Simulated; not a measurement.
# Where Ba sits on Pb(111)

Ba atoms on one face of a Pb(111) slab of four planes, one for every four atoms of the outermost plane. The atoms were relaxed with PBE. Deeper planes are drawn paler.

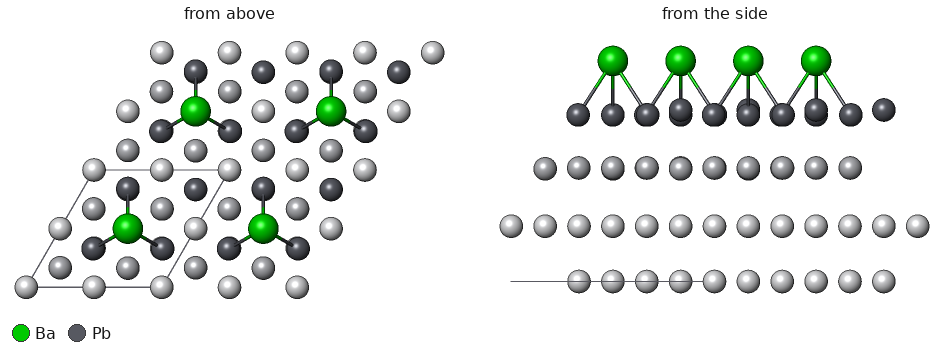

Each Ba sits in a hollow between three atoms, 2.73 Å above the outermost plane of Pb, with Ba–Pb distances of 3.48 Å. No atom of the second plane lies below it, which makes it the fcc hollow. Whether another site would be lower in energy isn't told by this run.

Run time: 2.8 min on 4 threads of Intel Xeon Platinum 8124M at 3.00GHz (Skylake/Cascade Lake), shared host (relaxation of atoms and DOS, PBE, BaPb16, 17 atoms, k-mesh 5×5×1, cutoff 420 eV).
